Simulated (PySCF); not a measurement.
Atomic calculation for Sc⁺

- system: Sc⁺, configuration 1s2 2s2 2p6 3s2 3p6 3d1 4p1, multiplicity 3.
- method: unrestricted wB97X, aug-cc-pVDZ-DK, spin-free X2C-1e, Gaussian nucleus (PySCF)

### Results in brief

| quantity | value |
| --- | --- |
| outcome | converged |
| total energy | −763.825293 hartree |
| ⟨S²⟩ | 2.000 |
| ⟨L²⟩ | 8.01 |
| SCF iterations | 7 |
| hardware | 1 CPU thread, shared host |
| CPU time | 1.6 s (integrals apart) |

### Notes

This is not the ground configuration of the species. ⟨L²⟩ departs from that of the intended term, so the determinant mixes terms.

### Input file
```python
from pyscf import gto, scf, dft, mp, cc
import basis_set_exchange as bse
mol = gto.M(atom="Sc 0 0 0", charge=1, spin=2, symmetry="D2h",
            basis=gto.basis.parse(bse.get_basis("aug-cc-pVDZ-DK", elements=["Sc"], fmt="nwchem")),
            nucmod="G")
mf = dft.UKS(mol, xc="WB97X").sfx2c1e()
mf.irrep_nelec = {'Ag': (3, 3), 'B1g': (1, 0), 'B1u': (3, 2), 'B2u': (2, 2), 'B3u': (2, 2)}
mf.kernel()
```

The script is an equivalent of what the driver set up; the driver started from orbitals of its own, so the log can be shorter than this script's would be, and it computed the properties (radii, ⟨L²⟩, response) afterwards. It held the occupations shell by shell, which the script's counts by irreducible representation don't always enforce.

### The program's output (extracts)
```
damping factor = 0
level_shift factor = 0
DIIS = <class 'pyscf.scf.diis.CDIIS'>
diis_start_cycle = 1
diis_space = 10
diis_damp = 0
SCF conv_tol = 1e-09
SCF conv_tol_grad = None
number electrons alpha = 11  beta = 9
XC functionals = WB97X
    J.-D. Chai and M. Head-Gordon.,  J. Chem. Phys. 128, 084106 (2008)
cycle= 1 E= -763.825192258561  delta_E= -0.0025  |g|= 0.00779  |ddm|= 2.01
cycle= 2 E= -763.825277352996  delta_E= -8.51e-05  |g|= 0.00208  |ddm|= 0.143
cycle= 3 E= -763.825291049798  delta_E= -1.37e-05  |g|= 0.000708  |ddm|= 0.0527
cycle= 4 E= -763.825293014105  delta_E= -1.96e-06  |g|= 0.00019  |ddm|= 0.0142
cycle= 5 E= -763.825293149659  delta_E= -1.36e-07  |g|= 2.25e-05  |ddm|= 0.00618
cycle= 6 E= -763.825293151006  delta_E= -1.35e-09  |g|= 3.32e-06  |ddm|= 0.000436
cycle= 7 E= -763.825293151045  delta_E= -3.83e-11  |g|= 5.29e-07  |ddm|= 2.55e-05
converged SCF energy = -763.825293151045  <S^2> = 2.0003461  2S+1 = 3.0002307
```

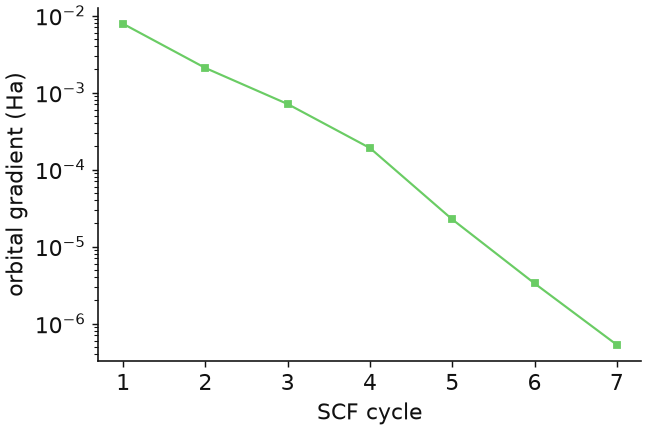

*Convergence: orbital gradient against the SCF cycle.*

The residual falls at every step. It goes from 0.0078 to 5.3×10⁻⁷ in 7 steps.

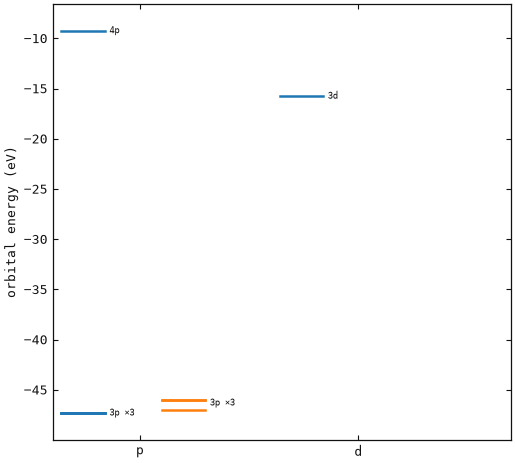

*Orbital energies of the mean field, from the top down to −47.3 eV, by angular momentum, α spin at the left of each column and β at the right; ×n counts the orbitals under one label.*

The highest filled orbital is 4p α at −9.25 eV, the lowest empty one s α at −7.81 eV.
